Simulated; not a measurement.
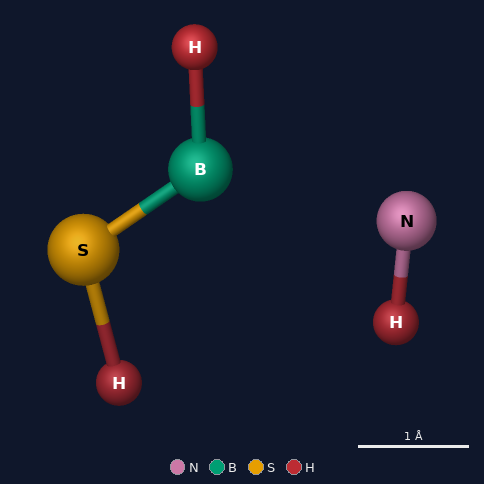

Starting geometry of the run.

The calculation was set up as follows.

```yaml
crystal:
  periodic: [false, false, false]
  atoms:
    - {symbol: N, position_ang: [0.649368, 0.280681, 1.441618]}
    - {symbol: B, position_ang: [0.385051, -0.446691, -0.334839]}
    - {symbol: S, position_ang: [-0.614426, -0.183446, -1.205116]}
    - {symbol: H, position_ang: [-1.531034, 0.707996, -0.741694]}
    - {symbol: H, position_ang: [1.312691, -1.211931, -0.537843]}
    - {symbol: H, position_ang: [-0.171164, 0.885265, 1.481675]}
basis:
  gaussian: {orbitals: def2-SVPD}
total_charge: -1
hamiltonian: {xc: pbe, dispersion: d4}
relax: {f_tol: 0.03, max_steps: 250}
```

Command:

```sh
dft run in.yaml --threads 2 --pin off --events-out ev --progress --plain --max-ram 4352MiB
```

Output (its end):

```
796 factors; their error is unknown
mean field -13040.18209692 eV, -479.2178531087 hartree, gradient 2.5e-5 eV, S^2 0.000000; 1 other end points of the search recorded, 0 dependent functions left out
the calculation of the forces begins
reference -13040.18214248 eV, -479.2178547832 hartree; 16, 16 occupied and 75, 75 virtual orbitals, 796 factors
Total energy: -13040.29430523 eV, -479.2219766882 hartree
Atom 0 at     0.632785     0.188169     1.234488 Å, force    -0.027406    -0.010821    -0.027043 eV/Å
Atom 1 at     0.560006    -0.396649     0.007063 Å, force     0.011536     0.018317     0.014205 eV/Å
Atom 2 at    -0.800007    -0.146058    -1.385197 Å, force     0.011901    -0.013725     0.000031 eV/Å
Atom 3 at    -1.592938     0.756438    -0.738081 Å, force    -0.004464     0.007699     0.010553 eV/Å
Atom 4 at     1.370452    -1.209185    -0.454711 Å, force    -0.007721     0.003781     0.004066 eV/Å
Atom 5 at    -0.139813     0.839158     1.440238 Å, force     0.016153    -0.005251    -0.001812 eV/Å
Dipole moment:    -0.563509     0.179474    -0.427442 e Å
```

Run time: the calculation behind this (6 atoms in its input) took 17 s (wall time) on 2 threads of Arm Neoverse N1. The host was shared, and the program was a development build.
